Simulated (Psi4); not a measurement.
**Run report: N2H5 (charge +1), excited-state calculation**

- system: N2H5, charge +1, SMILES N[NH3+]
- method: TDDFT (PBE)/STO-3G, RKS (Psi4 1.11)

The geometry comes from this level: GFN2-xTB.

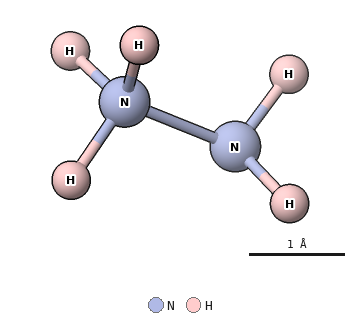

**Figure 1.** The structure as given in the input (ball-and-stick view, seen at a tilt). Bond lengths as drawn: H–N 1.02 to 1.04 Å and N–N 1.43 Å.

The input (input.dat)
```python
memory 1.6 GB

molecule {
  1 1
  N     -0.438190    -0.751510     0.037660
  N      0.122150     0.559720    -0.036280
  H     -0.219510    -1.215240     0.914850
  H     -0.152390    -1.337080    -0.741980
  H     -0.205920     0.998530    -0.915880
  H     -0.267800     1.119300     0.743960
  H      1.161650     0.626280    -0.002340
  symmetry c1
}

set {
  basis                STO-3G
  puream               true
  scf_type             pk
  dft_radial_points    99
  dft_spherical_points 590
  save_jk              true
}

from psi4.driver.procrouting.response.scf_response import tdscf_excitations
energy_value, wavefunction = energy("pbe", return_wfn=True)
states = tdscf_excitations(wavefunction, states=4, tda=False)
```

Machine: 1 thread of Intel Xeon (Sapphire Rapids), 16 GiB of memory available, shared host.

Command:
```bash
psi4 input.dat output.dat -n 1
```

Output
```
Psi4 1.11 release

   => Loading Basis Set <=

    Name: STO-3G
    Role: ORBITAL
    Keyword: BASIS

         ---------------------------------------------------------
                                   SCF
                              RKS Reference
                        1 Threads,   1525 MiB Core
         ---------------------------------------------------------

  ==> Geometry <==

    Molecular point group: c1
    Full point group: C1

    Geometry (in Angstrom), charge = 1, multiplicity = 1:

       Center              X                  Y                   Z               Mass
    ------------   -----------------  -----------------  -----------------  -----------------
         N           -0.313905097215    -0.676087449018     0.037117611827    14.003074004430
         N            0.246434902785     0.635142550982    -0.036822388173    14.003074004430
         H           -0.095225097215    -1.139817449018     0.914307611827     1.007825032230
         H           -0.028105097215    -1.261657449018    -0.742522388173     1.007825032230
         H           -0.081635097215     1.073952550982    -0.916422388173     1.007825032230
         H           -0.143515097215     1.194722550982     0.743417611827     1.007825032230
         H            1.285934902785     0.701702550982    -0.002882388173     1.007825032230

  Running in c1 symmetry.

  Rotational constants: A =      3.70985  B =      0.76473  C =      0.73037 [cm^-1]
  Rotational constants: A = 111218.46622  B =  22926.11582  C =  21895.84441 [MHz]
  Nuclear repulsion =   47.739114343363319

  Charge       = 1
  Multiplicity = 1
  Electrons    = 18
  Nalpha       = 9
  Nbeta        = 9

  ==> Algorithm <==

  SCF Algorithm Type is PK.
  DIIS enabled.
  MOM disabled.
  Fractional occupation disabled.
  Guess Type is SAD.
  Energy threshold   = 1.00e-06
  Density threshold  = 1.00e-06
  Integral threshold = 1.00e-12

  ==> Primary Basis <==

  Basis Set: STO-3G
    Blend: STO-3G
    Number of shells: 11
    Number of basis functions: 15
    Number of Cartesian functions: 15
    Spherical Harmonics?: true
    Max angular momentum: 1

  ==> DFT Potential <==

   => LibXC <=

    Version 7.1.2

   => Composite Functional: PBE <=

    PBE GGA Exchange-Correlation Functional

    Deriv               =              1
    GGA                 =           TRUE
    Meta                =          FALSE

    Exchange Hybrid     =          FALSE
    MP2 Hybrid          =          FALSE

   => Exchange Functionals <=

    1.0000     XC_GGA_X_PBE

   => Correlation Functionals <=

    1.0000     XC_GGA_C_PBE

   => LibXC Density Thresholds  <==

    XC_GGA_C_PBE:  1.00E-12
    XC_GGA_X_PBE:  1.00E-15

   => Molecular Quadrature <=

    Radial Scheme          =       TREUTLER
    Pruning Scheme         =           NONE
    Nuclear Scheme         =       TREUTLER

    Blocking Scheme        =         OCTREE
    BS radius alpha        =              1
    Pruning alpha          =              1
    Radial Points          =             99
    Spherical Points       =            590
    Total Points           =         387540
    Total Blocks           =           2803
    Max Points             =            256
    Max Functions          =             15
    Weights Tolerance      =       1.00E-15

  ==> Integral Setup <==

  Using in-core PK algorithm.
   Calculation information:
      Number of atoms:                   7
      Number of AO shells:              11
      Number of primitives:             33
      Number of atomic orbitals:        15
      Number of basis functions:        15

      Integral cutoff                 1.00e-12
      Number of threads:                 1

  Performing in-core PK
  Using 14520 doubles for integral storage.
  We computed 2210 shell quartets total.
  Whereas there are 2211 unique shell quartets.

  ==> DiskJK: Disk-Based J/K Matrices <==

    J tasked:                  Yes
    K tasked:                   No
    wK tasked:                  No
    Memory [MiB]:              981
    Schwarz Cutoff:          1E-12

  Cached 100.0% of DFT collocation blocks in 0.159 [GiB].

  Minimum eigenvalue in the overlap matrix is 2.5957856856E-01.
  Reciprocal condition number of the overlap matrix is 1.1011115026E-01.
    Using symmetric orthogonalization.

  ==> Pre-Iterations <==

  SCF Guess: Superposition of Atomic Densities via on-the-fly atomic UHF (no occupation information).

   -------------------------
    Irrep   Nso     Nmo
   -------------------------
     A         15      15
   -------------------------
    Total      15      15
   -------------------------

  ==> Iterations <==

                        Total Energy        Delta E     RMS |[F,P]|

   @RKS iter SAD:  -110.03358380374966   -1.10034e+02   0.00000e+00
   @RKS iter   1:  -110.59685859308391   -5.63275e-01   1.80163e-02 DIIS/ADIIS
   @RKS iter   2:  -110.56824064486938    2.86179e-02   2.35409e-02 DIIS/ADIIS
   @RKS iter   3:  -110.64020519557153   -7.19646e-02   7.75150e-04 DIIS/ADIIS
   @RKS iter   4:  -110.64030720432692   -1.02009e-04   3.15085e-04 DIIS/ADIIS
   @RKS iter   5:  -110.64032109849391   -1.38942e-05   3.12008e-05 DIIS
   @RKS iter   6:  -110.64032129282998   -1.94336e-07   2.65149e-06 DIIS
   @RKS iter   7:  -110.64032129441094   -1.58096e-09   1.48572e-07 DIIS
  Energy and wave function converged.

  ==> Post-Iterations <==

   Electrons on quadrature grid:
      Ntotal   =   17.9999997067 ; deviation = -2.933e-07

    Orbital Energies [Eh]
    ---------------------

    Doubly Occupied:

       1A    -14.317365     2A    -14.100237     3A     -1.205150
       4A     -0.985926     5A     -0.788327     6A     -0.778102
       7A     -0.716023     8A     -0.630372     9A     -0.373676

    Virtual:

      10A     -0.087606    11A     -0.042497    12A     -0.019512
      13A     -0.002560    14A      0.103706    15A      0.145789

    Final Occupation by Irrep:
              A
    DOCC [     9 ]
    NA   [     9 ]
    NB   [     9 ]

  @RKS Final Energy:  -110.64032129441094

   => Energetics <=

    Nuclear Repulsion Energy =             47.7391143433633189
    One-Electron Energy =                -238.1583448425257075
    Two-Electron Energy =                  94.9202217057680997
    DFT Exchange-Correlation Energy =     -15.1413125010166585
    Empirical Dispersion Energy =           0.0000000000000000
    VV10 Nonlocal Energy =                  0.0000000000000000
    Total Energy =                       -110.6403212944109384

Computation Completed

Properties will be evaluated at   0.000000,   0.000000,   0.000000 [a0]

Properties computed using the SCF density matrix

 Multipole Moments:

 ------------------------------------------------------------------------------------
     Multipole            Electronic (a.u.)      Nuclear  (a.u.)        Total (a.u.)
 ------------------------------------------------------------------------------------

 L = 1.  Multiply by 2.5417464519 to convert [e a0] to [Debye]
 Dipole X            :          0.0410927            0.8790310            0.9201237
 Dipole Y            :          0.2617695            0.5334479            0.7952174
 Dipole Z            :         -0.0173080           -0.0038463           -0.0211543
 Magnitude           :                                                    1.2163247

 ------------------------------------------------------------------------------------

	total time  =          3 seconds =       0.05 minutes

******************************************************************************************
**********                               WARNING                                **********
**********       The names of excited state variables changed between 1.5       **********
**********     and 1.6. For a quick solution, remove the symmetry specifier     **********
**********   from the variable name. For full details, see 'Notes on Psivars'   **********
**********                        in the documentation.                         **********
******************************************************************************************

         ---------------------------------------------------------
                         TDSCF excitation energies
         ---------------------------------------------------------

  ==> Options <==

     Residual threshold  : 1.0000e-04
     Initial guess       : denominators
     Reference           : RHF
     Solver type         : RPA (Hamiltonian)

  ==> Requested Excitations <==

      4 singlet states with A symmetry

  ==> Seeking the lowest 4 singlet states with A symmetry

                        Generalized Hamiltonian Solver

  ==> Options <==

    Max number of iterations        = 60
    Eigenvector tolerance           = 1.0000e-04
    Max number of expansion vectors = 800

  => Iterations <=
                              Max[D[value]]     Max[|R|]   # vectors
  HamiltonianSolver iter   1:   3.97978e-01  1.04166e-01     16
  HamiltonianSolver iter   2:   4.72126e-03  2.52841e-02     20
  HamiltonianSolver iter   3:   1.42031e-04  6.33447e-03     28
  HamiltonianSolver iter   4:   1.01502e-06  1.02764e-03     36
  HamiltonianSolver iter   5:   2.93969e-08  1.04219e-04     44
  HamiltonianSolver iter   6:   5.79063e-10  2.80250e-05     46      Converged

******************************************************************************************
**********                               WARNING                                **********
**********  Length-gauge rotatory strengths are **NOT** gauge-origin invariant  **********
******************************************************************************************

                                    Excitation Energy         Total Energy        Oscillator Strength             Rotatory Strength
     #   Sym: GS->ES (Trans)        au              eV              au          au (length)    au (velocity)    au (length)    au (velocity)
    ---- -------------------- --------------- --------------- --------------- --------------- --------------- --------------- ---------------
     1        A->A (1 A)       0.32330         8.79738        -110.31702       0.0215          0.0818          0.0001          0.0000
     2        A->A (1 A)       0.33825         9.20419        -110.30207       0.0119          0.0009          0.0001          0.0001
     3        A->A (1 A)       0.35685         9.71038        -110.28347       0.0069          0.0066         -0.0001         -0.0001
     4        A->A (1 A)       0.39318         10.69910       -110.24714       0.0936          0.0253         -0.0000          0.0001

Contributing excitations and de-excitations
Only contributions with abs(coeff) > 1.00e-01 will be printed:

Excited State    1 (1 A):   0.32330 au   140.93 nm f = 0.0215
  Sums of squares: Xssq =  1.004592e+00; Yssq =  4.592141e-03; Xssq - Yssq =  1.000000e+00
      9a  ->  10a    -0.979465 (95.935%)
      9a  ->  11a     0.191914 ( 3.683%)

Excited State    2 (1 A):   0.33825 au   134.70 nm f = 0.0119
  Sums of squares: Xssq =  1.000782e+00; Yssq =  7.817708e-04; Xssq - Yssq =  1.000000e+00
      9a  ->  10a     0.197679 ( 3.908%)
      9a  ->  11a     0.966018 (93.319%)
      9a  ->  13a    -0.161760 ( 2.617%)

Excited State    3 (1 A):   0.35685 au   127.68 nm f = 0.0069
  Sums of squares: Xssq =  1.000174e+00; Yssq =  1.736546e-04; Xssq - Yssq =  1.000000e+00
      9a  ->  12a    -0.999061 (99.812%)

Excited State    4 (1 A):   0.39318 au   115.88 nm f = 0.0936
  Sums of squares: Xssq =  1.002064e+00; Yssq =  2.064413e-03; Xssq - Yssq =  1.000000e+00
      9a  ->  11a     0.165189 ( 2.729%)
      9a  ->  13a     0.979823 (96.005%)

******************************************************************************************
**********                               WARNING                                **********
**********       The names of excited state variables changed between 1.5       **********
**********     and 1.6. For a quick solution, remove the symmetry specifier     **********
**********   from the variable name. For full details, see 'Notes on Psivars'   **********
**********                        in the documentation.                         **********
******************************************************************************************

    Psi4 run time: 0:00:09.13
```

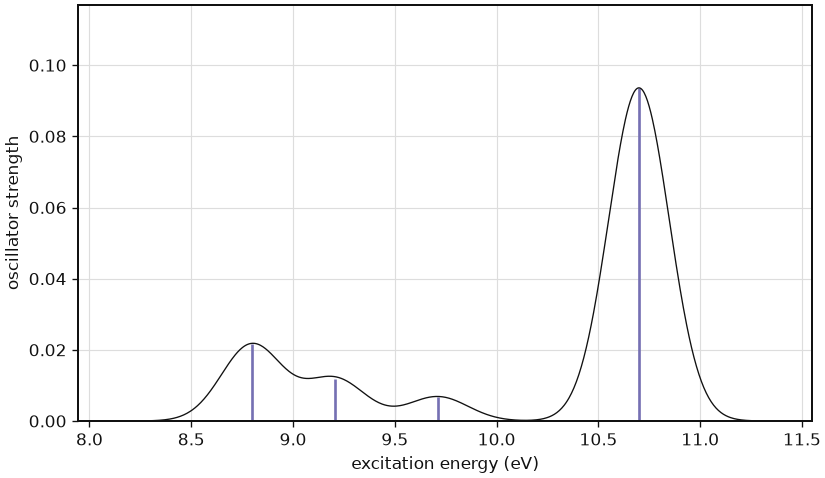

**Figure 2.** Computed excitations as sticks (degenerate states added up, dark ones marked on the axis), with a Gaussian envelope of 0.35 eV full width at half maximum, scaled to the tallest. Of the 4 states the lowest lies at 8.80 eV (f = 0.022); the strongest line is at 10.70 eV, or 116 nm (f = 0.094).

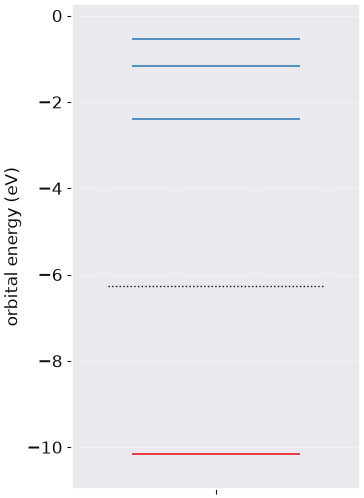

**Figure 3.** Orbital energies near the frontier; the dotted line parts filled from empty levels, and levels within 0.02 eV of each other stand side by side. Highest filled −10.17 eV, lowest empty −2.38 eV, 7.79 eV apart.

Key numbers

```tsv
quantity	value
outcome	converged
total energy	−110.640321 hartree
basis functions	15
HOMO	−10.17 eV
LUMO	−2.38 eV
lowest excitation	8.80 eV
wall time	10 s
peak memory	0.4 GiB
```
